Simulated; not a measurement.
# The 2H-WSTe bilayer (2H stacking) under a gate, part 4 of 4

Aim: charge, voltage and capacitance of the 2H-WSTe bilayer (2H stacking) in a field-effect set-up.

Plane-wave DFT, PBE-D3(BJ), built-in PAW (the session's first sound run).

So far. Step 11 (Gated layer, added electrons -10×10¹³ per cm²): Against the uncharged case this takes -7.34 V. Step 13 (Varying the input: basis.ecutrho_ratio = 9): The path shows an indirect gap of 0.20 eV (valence top at Γ, conduction bottom between K and Γ). The least direct gap is 0.64 eV.

## Step 14: A changed input

This step: plane-wave DFT, PBE-D3(BJ), built-in PAW, but for the change named below.

Another changed input: it repeats the earlier run at 1 × 10¹³ added electrons per cm² with scf.algorithm to density_mixing and hamiltonian.xc from pbe to revpbe.

File input.yaml:

```yaml
crystal:
  lattice:
    - [3.3250441343, 0.0, 0.0]
    - [-1.6625220671, 2.879572689, 0.0]
    - [0.0, 0.0, 50.4816557189]
  atoms:
    - { symbol: Te, position: [0.3333333333, 0.6666666667, 0.4021262716] }
    - { symbol: W, position: [0.0, 0.0, 0.4401568998] }
    - { symbol: S, position: [0.3333333333, 0.6666666667, 0.4696300471] }
    - { symbol: Te, position: [0.0, 0.0, 0.5303451407] }
    - { symbol: W, position: [0.3333333333, 0.6666666667, 0.568416366] }
    - { symbol: S, position: [0.0, 0.0, 0.5978737284] }
  periodic: [true, true, false]
  symmetry: { detect: true }
total_charge: -0.009575
kpoints:
  mp_grid: { grid: [48, 48, 1] }
  band_path:
    path: [[0, 0, 0], [0.5, 0, 0], [0.33333333, 0.33333333, 0], [0, 0, 0]]
    npoints: 16
hamiltonian:
  xc: revpbe
  dispersion: d3bj
scf:
  occupations: { method: fermi_dirac, width: 0.02585 }
  convergence: { dr2_threshold: 1.0e-10 }
  algorithm: density_mixing
output:
  forces: true
  eigenvalues: true
  write_potential: true
  write_density: true
  volumetric_format: npy
external_charges:
  - { charge: 0, barrier: 10, axis: 3, height: 33.682, sigma: 0.25 }
  - { charge: 0.009575, axis: 3, height: 35.182, sigma: 0.5 }
```

Launch:

```console
> dft run input.yaml --threads 4 --pin off --max-ram 16384MiB --backend cpu --events-out ev --progress --plain --runs-dir out
```

Numbers of over 12 decimals in the logs are rounded to 6 here.

The log of the run:

```text
[...]
Crystal: 6 atoms, lattice volume = 483.347 Å³
Basis set: ecut = 420 eV, 9553 PW (Γ), exchange–correlation on 48×48×720 points (8 copies of the dense FFT grid, shifted against one another)
Bands: 44, of which v1, the nominal top of the filled ones, is band 36 counted from 1 (35 counted from 0)
Symmetry: 6 space group operations
[...]
k-points: 217 of 2304 (time reversal used)
[...]
SCF iter   1: F=—  HF=-36577.245614 eV  |F-HF|=—  |Δ(HF+E_count)|=         —  Δρ=1.87e-2  dr2=7.19e0  ethr=3.10e-3  ⟨swp⟩=21.2  Hψ=75224  notcnv=0
[...]
SCF iter  25: F=-36576.327197 eV  HF=-36576.327197 eV  |F-HF|=1.46e-10  |Δ(HF+E_count)|=  1.53e-10  Δρ=3.13e-8  dr2=3.09e-11  ethr=1.00e-12  ⟨swp⟩=12.1  Hψ=72544  notcnv=0
SCF 1 converged in 25 iterations: F = -36576.327197 eV  dr2 = 3.09e-11
[...]
SCF converged after 25 iterations
[...]
Free energy (F): -36576.327197 eV
[...]
Internal energy: -36576.326308 eV  (E = F + TS)
E sigma→0 (E₀):  -36576.326753 eV
Entropy (-TS):   -0.000888 eV (-0.148 meV/atom)
Fermi energy:    -3.825522 eV
[...]
--- Forces (eV/Å), atoms and charges each counted from 1 ---
  atom   1  Te     0.00000000    -0.00000000     0.02019399
  atom   2  W     -0.00000000     0.00000000     0.06353741
  atom   3  S      0.00000000     0.00000000     0.06143473
  atom   4  Te    -0.00000000     0.00000000    -0.08329922
  atom   5  W      0.00000000    -0.00000000    -0.09980840
  atom   6  S     -0.00000000     0.00000000     0.03379718
  external charge   1     0.00000000     0.00000000     0.00501153
  external charge   2     0.00000000     0.00000000    -0.00086606
  max |Σ_I F_I| component, the external charges' with the atoms': 1.15e-6 eV/Å
--- Band table (eV; the first three rows and the last of 217) ---
  k-point 0: bands = [... 32 lower, -4.8494, -4.8494, -4.7053, -3.9845, -2.4054, -2.4054, -1.5681, -1.2861, ... 4 higher]
  k-point 1: bands = [... 32 lower, -4.8758, -4.8565, -4.6981, -3.9887, -2.4093, -2.3994, -1.5690, -1.3221, ... 4 higher]
  k-point 2: bands = [... 32 lower, -4.9406, -4.8771, -4.6920, -4.0013, -2.4194, -2.3827, -1.5975, -1.3960, ... 4 higher]
  k-point 216: bands = [... 32 lower, -7.2083, -6.2376, -5.3748, -4.3046, -3.6794, -2.7382, -2.5832, -1.7637, ... 4 higher]
```

Elapsed: 7.4 min, on 4 threads of Arm Neoverse V1, shared host; peak memory 3 GiB; 29 min of CPU time.

Numbers from this step:

```yaml
energy_at_zero_smearing: -36576.3268 eV
potential_beyond_the_upper_barrier_and_gate_less_the_barrier_from_the_fermi_level: 4.705 eV
```

The electronic bands at the labelled points (eV, zero at the Fermi level):

```tsv
point	band 33	band 34	band 35	band 36	band 37	band 38	band 39	band 40
Γ	-1.02	-1.02	-0.88	-0.16	1.42	1.42	2.26	2.54
M	-2.25	-1.96	-1.15	-0.84	0.84	1.02	1.94	2.11
K	-3.38	-2.41	-1.55	-0.48	0.15	1.09	1.24	2.06
Γ	-1.02	-1.02	-0.88	-0.16	1.42	1.42	2.26	2.54
```

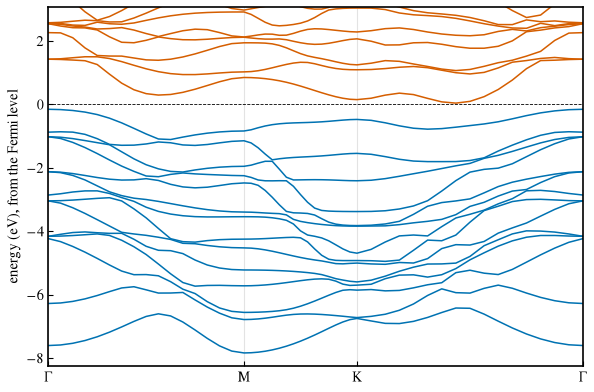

Electronic bands along the path; lines of filled and empty bands in two colours.

Force by atom:

```tsv
atom	x (eV/Å)	y (eV/Å)	z (eV/Å)	size
Te1	0.0000	0.0000	0.0202	0.0202
W2	0.0000	0.0000	0.0635	0.0635
S3	0.0000	0.0000	0.0614	0.0614
Te4	0.0000	0.0000	-0.0833	0.0833
W5	0.0000	0.0000	-0.0998	0.0998
S6	0.0000	0.0000	0.0338	0.0338
```

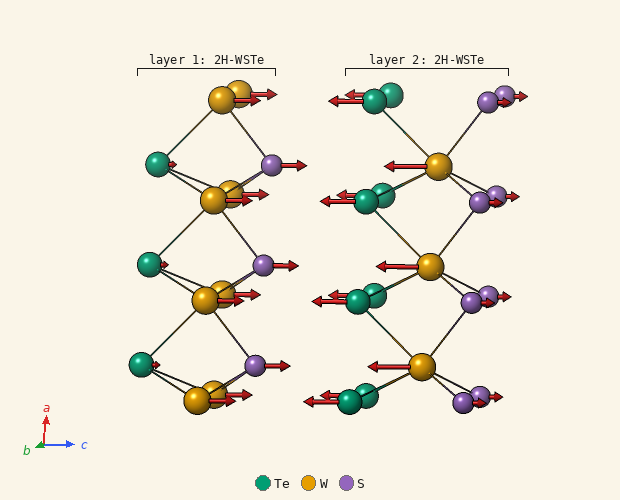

Force as arrows, the longest 0.0998 eV/Å. Bonds to atoms that aren't drawn are left out. 3×1×1 cells are drawn. Some periodic images of atoms are drawn too.

```tsv
quantity	this run	earlier run	difference
potential beyond the upper barrier and gate, less the barrier, from the Fermi level (eV)	4.705	4.796	-0.091
```

It moves by -0.0912 eV.

## Step 15: What came out

```yaml
gap_with_uncharged_gates: 0.110 eV
gate_voltage_at_10x1e13_holes_per_cm2: -7.34 V
gate_voltage_at_10x1e13_electrons_per_cm2: +8.12 V
total_capacitance_near_8x1e13_holes_per_cm2: 2.17 µF/cm²
```

What this shows: Putting 10×10¹³ holes per cm² on the layer takes -7.34 V on the gate; how far the Fermi level moves against the bands is taken for single layers without spin and with an even electron count alone. Plates 5 Å apart would give 1.77 µF/cm² in vacuum; the computed total runs from 1.9 to 2.20 µF/cm². A value over that of the plates means that the screening charge has its centre outside the outer atoms; a low density of states works the other way. The smearing of 0.02585 eV is not small against the gap, so carriers at low density are thermal. Few carriers sample few k-points, so the slopes at the lowest densities depend on the mesh and on the temperature. The gates are charged sheets behind model barriers, not atoms. Spin-orbit coupling is left out, which matters for the bands of elements this heavy.

[Logs are printed without paths, hosts, clocks, repeated set-up lines and the standing remarks that a program may print on its own settings, such as how far it seeks lower states.]

[Hosts, paths, dates, database ids (printed as entryN), source tags and the programs' standing remarks are cut or masked in the printed files.]

[Maps of the electrostatic potential energy from the program leave out the sawtooth potential of an applied field or a dipole correction, so their vacuum need not be flat; planar profiles and work functions include it.]
